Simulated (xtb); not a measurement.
# One shape, several levels: triplet C3H4OS

Aim: a comparison of 3 runs (GFN2-xTB, GFN0-xTB, GFN1-xTB) of triplet C3H4OS. 

Program for the calculation: xtb 6.7.1.

6 further runs of the same task are left out: 6 set aside as unsound or not needed.

## (1) The molecule

The species is C3H4OS (9 atoms), meant as a triplet with charge 0. SMILES of the parent species: `O=CC1CS1`. The coordinates come from a GFN2-xTB relaxation. This is one conformer, not always the lowest. That shape belongs to the parent species and isn't relaxed for this state.

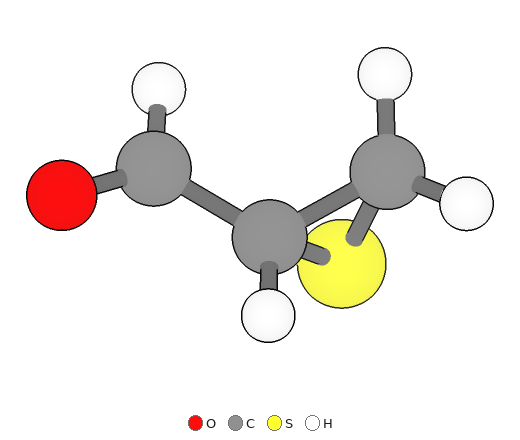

The structure, seen from a chosen angle (oxygen red, carbon grey, sulfur yellow, hydrogen white).

## (2) Energy and forces at GFN2-xTB (run 1)

File input.inp:

```
$chrg 0
$spin 2
$end
```

File coord:

```
$coord angs
     1.3004700     1.9296400    -0.7629400  O
     0.7090900     1.1764800    -0.0421900  C
     0.2807400    -0.1861000    -0.4238500  C
    -0.9123700    -0.7877500     0.2340800  C
     0.6408300    -1.4368600     0.8425600  S
     0.4454000     1.4424100     0.9993200  H
     0.5202600    -0.4811800    -1.4402100  H
    -1.5149900    -1.4735800    -0.3452700  H
    -1.4694300    -0.1830500     0.9384900  H
$end
```

Started as:

```bash
$ xtb --input input.inp --grad -- coord > coord.out 2> xtb.err
```

Standard output:

```text
* xtb version 6.7.1
[...]
          :  # basis functions                  30          :
[...]
          :  # electrons                        28          :
[...]
          :  Hamiltonian                  GFN2-xTB          :
[...]
          :  net charge                          0          :
          :  unpaired electrons                  2          :
[...]
   *** convergence criteria satisfied after 15 iterations ***
[...]
         ::                     SUMMARY                     ::
         :::::::::::::::::::::::::::::::::::::::::::::::::::::
         :: total energy             -15.609759240391 Eh    ::
         :: gradient norm              0.116361097835 Eh/a0 ::
         :: HOMO-LUMO gap              1.623846155092 eV    ::
         ::.................................................::
         :: SCC energy               -15.770012308918 Eh    ::
         :: -> isotropic ES            0.020679234206 Eh    ::
         :: -> anisotropic ES          0.000838603363 Eh    ::
         :: -> anisotropic XC          0.005252939411 Eh    ::
         :: -> dispersion             -0.005248629627 Eh    ::
         :: repulsion energy           0.160253068528 Eh    ::
         :: add. restraining           0.000000000000 Eh    ::
         :: total charge              -0.000000000000 e     ::
         :::::::::::::::::::::::::::::::::::::::::::::::::::::
[...]
        15        1.0000           -0.2842617              -7.7352 (HOMO)
        16                         -0.2245864              -6.1113 (LUMO)
[...]
          | TOTAL ENERGY              -15.609759240391 Eh   |
          | GRADIENT NORM               0.116361097835 Eh/α |
          | HOMO-LUMO GAP               1.623846155092 eV   |
           -------------------------------------------------
[...]
```

Standard error:

```text
normal termination of xtb
```

Run time: 0.048 s. Hardware: 1 thread of Intel Xeon Platinum 8259CL at 2.50GHz (Skylake/Cascade Lake), shared host.

## (3) Energy and gradient at GFN0-xTB (run 2)

File .CHRG:

```
0
```

File .UHF:

```
2
```

File struc.xyz:

```xyz
9

O      1.30047000     1.92964000    -0.76294000
C      0.70909000     1.17648000    -0.04219000
C      0.28074000    -0.18610000    -0.42385000
C     -0.91237000    -0.78775000     0.23408000
S      0.64083000    -1.43686000     0.84256000
H      0.44540000     1.44241000     0.99932000
H      0.52026000    -0.48118000    -1.44021000
H     -1.51499000    -1.47358000    -0.34527000
H     -1.46943000    -0.18305000     0.93849000
```

Started as:

```bash
$ xtb struc.xyz --gfn 0 --grad --json --parallel 1 > out.txt 2> xtb.err
```

Standard output:

```text
* xtb version 6.7.1
[...]
          :  # basis functions                  34          :
[...]
          :  # electrons                        28          :
[...]
 Zeroth order Hamiltonian       ...        0 min,  0.000 sec ( 13.136%)
[...]
         ::                     SUMMARY                     ::
         :::::::::::::::::::::::::::::::::::::::::::::::::::::
         :: total energy             -14.920711547149 Eh    ::
         :: gradient norm              0.131800215721 Eh/a0 ::
         :: HOMO-LUMO gap              1.701517667704 eV    ::
         ::.................................................::
         :: H0 energy                -15.029059264929 Eh    ::
         :: repulsion energy           0.161308432194 Eh    ::
         :: electrostat energy        -0.038232422837 Eh    ::
         :: -> Gsolv                   0.000000000000 Eh    ::
         ::    -> Gsasa                0.000000000000 Eh    ::
         ::    -> Gshift               0.000000000000 Eh    ::
         :: dispersion energy         -0.002308463739 Eh    ::
         :: short-range corr.         -0.012419827838 Eh    ::
         :: add. restraining           0.000000000000 Eh    ::
         :: total charge              -0.000000000000 e     ::
         :::::::::::::::::::::::::::::::::::::::::::::::::::::
[...]
        15        1.0000           -0.2875958              -7.8259 (HOMO)
        16                         -0.2250661              -6.1244 (LUMO)
[...]
          | TOTAL ENERGY              -14.920711547149 Eh   |
          | GRADIENT NORM               0.131800215721 Eh/α |
          | HOMO-LUMO GAP               1.701517667704 eV   |
           -------------------------------------------------
[...]
```

Standard error:

```text
normal termination of xtb
```

It took 0.043 s on 1 thread of Intel Xeon Platinum 8259CL at 2.50GHz (Skylake/Cascade Lake), shared host.

## (4) Energy and gradient at GFN1-xTB (run 3)

File struc.xyz:

```xyz
9

O      1.300470     1.929640    -0.762940
C      0.709090     1.176480    -0.042190
C      0.280740    -0.186100    -0.423850
C     -0.912370    -0.787750     0.234080
S      0.640830    -1.436860     0.842560
H      0.445400     1.442410     0.999320
H      0.520260    -0.481180    -1.440210
H     -1.514990    -1.473580    -0.345270
H     -1.469430    -0.183050     0.938490
```

Started as:

```bash
$ xtb struc.xyz --gfn1 --chrg 0 --uhf 2 --grad | tee struc.out
```

Standard output:

```text
* xtb version 6.7.1
[...]
          :  # basis functions                  34          :
[...]
          :  # electrons                        28          :
[...]
          :  Hamiltonian                  GFN1-xTB          :
[...]
          :  net charge                          0          :
          :  unpaired electrons                  2          :
[...]
   *** convergence criteria satisfied after 16 iterations ***
[...]
         ::                     SUMMARY                     ::
         :::::::::::::::::::::::::::::::::::::::::::::::::::::
         :: total energy             -16.705988367595 Eh    ::
         :: gradient norm              0.120667989540 Eh/a0 ::
         :: HOMO-LUMO gap              1.630135452683 eV    ::
         ::.................................................::
         :: SCC energy               -16.862959269429 Eh    ::
         :: -> electrostatic           0.046118138143 Eh    ::
         :: repulsion energy           0.160020507656 Eh    ::
         :: dispersion energy         -0.003049605822 Eh    ::
         :: halogen bond corr.         0.000000000000 Eh    ::
         :: add. restraining           0.000000000000 Eh    ::
         :: total charge               0.000000000000 e     ::
         :::::::::::::::::::::::::::::::::::::::::::::::::::::
[...]
        15        1.0000           -0.2959897              -8.0543 (HOMO)
        16                         -0.2360833              -6.4242 (LUMO)
[...]
          | TOTAL ENERGY              -16.705988367595 Eh   |
          | GRADIENT NORM               0.120667989540 Eh/α |
          | HOMO-LUMO GAP               1.630135452683 eV   |
           -------------------------------------------------
[...]
```

Standard error:

```text
normal termination of xtb
```

Run time: 0.047 s. Hardware: 1 thread of Intel Xeon Platinum 8259CL at 2.50GHz (Skylake/Cascade Lake), shared host.

## (5) Overview of the runs

```
run     level  energy (Eh)  dipole moment (D)  HOMO energy (eV)  LUMO energy (eV)  wall time
  1  GFN2-xTB   -15.609759               3.32             -7.74             -6.11    0.048 s
  2  GFN0-xTB   -14.920712               6.71             -7.83             -6.12    0.043 s
  3  GFN1-xTB   -16.705988               4.40             -8.05             -6.42    0.047 s
```

## (6) What came out

| quantity | value |
| --- | --- |
| run 3: total energy | -16.70599 Eh |
| run 3: dipole moment | 4.40 D |
| run 3: HOMO energy (partly filled) | -8.05 eV |
| run 3: LUMO energy | -6.42 eV |
| run 3: dispersion energy | -8.01 kJ/mol |
| run 3: largest force on an atom | 3.949 eV/Å |

What this shows: The dipole moment (its size) runs from 3.32 D (GFN2-xTB) to 6.71 D (GFN0-xTB). Force-field and semi-empirical energies have zeros of their own, so their totals don't compare. All runs together took 0.14 s, the longest 0.048 s.
